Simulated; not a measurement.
# The potential across 1T-TaSe₂ bilayer

1T-TaSe₂ bilayer between vacuum on both sides (PBE-D4, 18 × 18 k-points in the plane). The curve is the electrostatic potential energy of an electron, averaged over planes parallel to the surface; zero is the Fermi level.

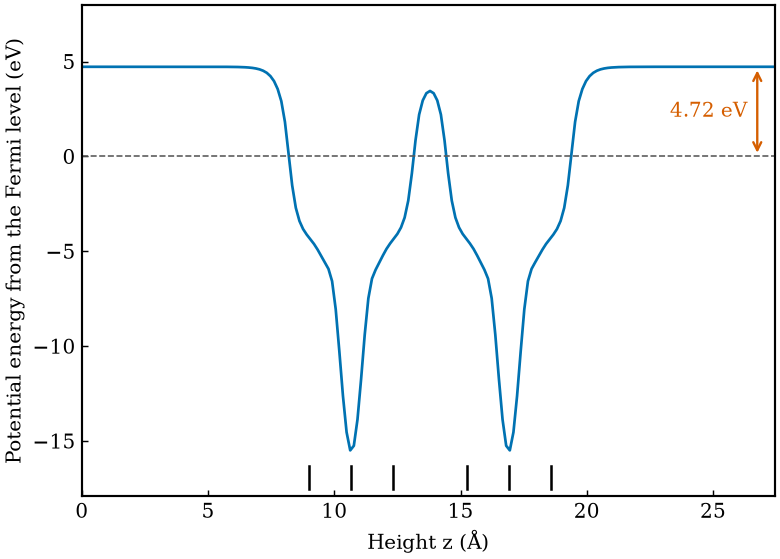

Away from the layers the potential is flat, and its height above the Fermi level is the work function: 4.72 eV on both faces. The ticks at the foot mark the six atomic layers, 9.6 Å from the first to the last. Near the atoms the curve depends on how their cores are smoothed; only its flat parts count here.

Unless a measurement is named, the values are calculated.

Measured cost: 40 s on 4 threads of Arm Neoverse V1, shared host (SCF, bands and DOS, PBE-D4, TaSe2, 6 atoms, k-mesh 18×18×1, cutoff 420 eV).
